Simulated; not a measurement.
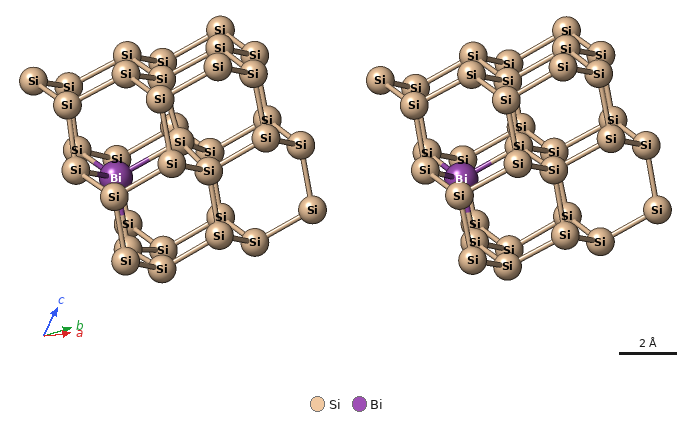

Two geometries of a defect cell of composition Si127Bi (cell charge +2), drawn at one scale. One is the start of a relaxation, the other its converged end. The picture is a ball-and-stick view of the atoms within 5.8 Å of the atom that moves most (axes of the cell of the calculation (origin shifted)), seen from a free direction.

Method: DFT, PBEsol, PAW, plane waves. (plane-wave cutoff 420 eV; k-point mesh 1 × 1 × 1; mesh shifted by (0.25, 0.25, 0.25); collinear spin; atoms relaxed in a fixed cell; force threshold 0.03 eV/Å; at most 80 steps)

**Which geometry has the lower energy?**

The left one is the relaxed one. A Si atom moves most: 0.31 Å along [1 1 1]. By element the largest moves are Si 0.31 Å, Bi 0.06 Å. The lattice vectors keep their values. Some distances before and after: Bi–Si 2.315 → 2.612 Å, Bi–Si 2.347 → 2.615 Å, Si–Si 2.412 → 2.349 Å, Si–Si 2.275 → 2.336 Å. Bond angles that change, for instance: Si–Si–Si 111.1° → 102.5°, Si–Si–Si 110.2° → 102.5°, Si–Si–Bi 110.4° → 103.5°. After 5 geometry steps the energy has fallen by 2.957 eV per cell of the calculation. Largest force component: 3.5 eV/Å at the start, 0.003 eV/Å at the end. The program noted that the starting moments weren't kept. The run took 9.7 s on 1 × NVIDIA GB200 with 8 threads of Arm Neoverse-V2, peak memory 2.6 GiB.

Limits of the set-up: the cell is charged, on a uniform background, and energies carry no finite-size correction.
